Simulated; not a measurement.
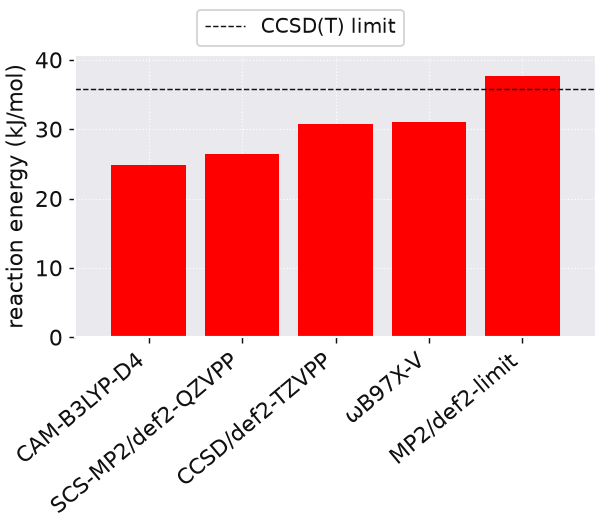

Electronic reaction energy of SiPNH₆ (N[SiH2]P) + SiH₃OF (O[SiH2]F) → SiPH₄OF (F[SiH2]OP) + SiNH₅ (N[SiH3]) (SMILES in brackets) at several levels (functionals in def2-TZVPP unless a basis is named), isolated molecules at PBE0-D4 triple-zeta geometries, minima by their frequencies, no zero-point or thermal terms. The line is frozen-core CCSD(T) at the basis limit (MP2 extrapolated from triple and quadruple zeta, plus CCSD(T) less MP2 in a smaller set). The distance of SCS-MP2/def2-QZVPP and CCSD/def2-TZVPP to the limit includes basis error.

Question: Which level comes closest to the line (CCSD(T) limit), and which misses most?

Answer: Closest MP2/def2-limit (37.7 kJ/mol), against 35.8 kJ/mol; farthest CAM-B3LYP-D4 (24.8 kJ/mol).

Question: What range do the values span, the line included?

Answer: From 24.8 kJ/mol (CAM-B3LYP-D4) to 37.7 kJ/mol (MP2/def2-limit).

Caveats: one conformer of each flexible molecule.
